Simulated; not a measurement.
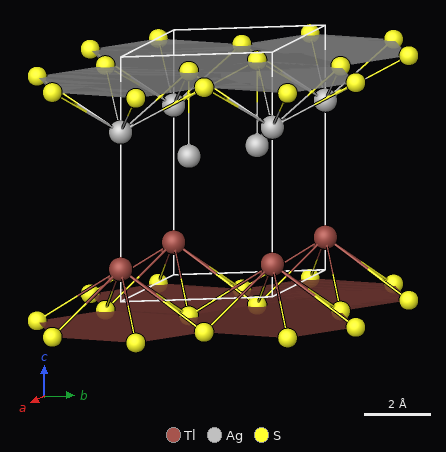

Solid TlAg3S2 (a generated structure, set up in P6mm) (coarse preliminary run), before the relaxation. Style: polyhedral. Shown: the cell of the calculation, slightly off an axis.

Level of theory: DFT PBE, scalar-relativistic, plane waves, PAW.

The input:
```yaml
crystal:
  lattice:
    - [4.7359062553, 0.0, 0.0]
    - [-2.3679531276, 4.101415127, 0.0]
    - [0.0, 0.0, 7.6585700781]
  atoms:
    - { symbol: Tl, position: [0.0, 0.0, 0.1328475837] }
    - { symbol: Ag, position: [0.3333333333, 0.6666666667, 0.5513976277] }
    - { symbol: Ag, position: [0.6666666667, 0.3333333333, 0.5513976277] }
    - { symbol: Ag, position: [0.0, 0.0, 0.6930253898] }
    - { symbol: S, position: [0.3333333333, 0.6666666667, 0.8984287355] }
    - { symbol: S, position: [0.6666666667, 0.3333333333, 0.8984287355] }
basis:
  ecutwfc: 420
kpoints:
  mp_grid: { grid: [6, 6, 2] }
hamiltonian:
  xc: pbe
scf:
  occupations: { method: gaussian, width: 0.1 }
  lower_state_search: "off"
output:
  forces: true
  stress: true
  eigenvalues: true
relax:
  adjacent_minimum: "off"
  f_tol: 0.04
  max_steps: 70
  cell: { stress_tol: 0.4 }
```

Run as
```bash
dft run input.yaml --threads 1 --pin off --max-ram 2560MiB --backend cpu --events-out ev --progress --plain --runs-dir out
```

> Predict the outcome.

Tl1 moves most relative to the cell: 0.15 Å along +c. Largest moves by element: Tl 0.15 Å, Ag 0.13 Å, S 0.03 Å. Cell: a = b 4.736 → 4.698 Å (−0.8 %), c 7.659 → 7.334 Å (−4.2 %). Volume −5.8 %. Some distances before and after: Ag4–S5 3.155 → 3.093 Å, Ag2–S5 2.658 → 2.700 Å, Ag2–Ag3 2.734 → 2.712 Å, Tl1–S5 3.271 → 3.280 Å. The space group stays P6mm (No. 183). The energy falls by 3.0 meV per atom in 2 accepted moves (3 points after the start). The largest force component goes from 0.065 to 0.018 eV/Å. The pressure goes from −0.20 to 0.07 GPa. The SCF was repeated once at an unchanged geometry on a basis and grid sized afresh for the cell, which shifted the energy by 0.3 meV per atom at most. Cost: 69 s on 1 thread of Intel(R) Xeon(R) Processor @ 2.50GHz (Skylake/Cascade Lake), on a shared host, peak memory 0.44 GiB.

The structure at the end:

```
Tl Ag S
1.0
     4.69788    0.00000    0.00000
    -2.34894    4.06848    0.00000
     0.00000    0.00000    7.33382
Tl Ag S
1 3 2
Direct
  0.00000 0.00000 0.15378
  0.33333 0.66667 0.53398
  0.66667 0.33333 0.53398
  0.00000 0.00000 0.69937
  0.33333 0.66667 0.90221
  0.66667 0.33333 0.90221
```

After the run, drawn alike:

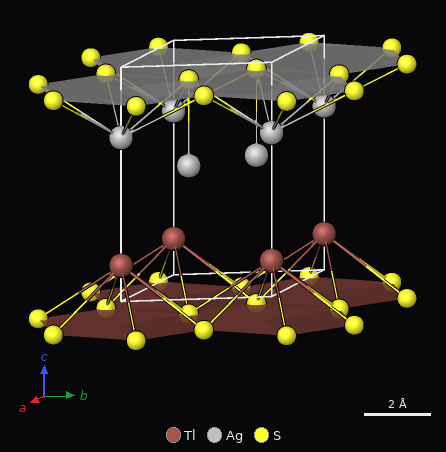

Limits of the set-up: the k-point mesh is coarse for a cell with partly filled bands; layers or molecules are held without a dispersion correction, so their spacing is unreliable.
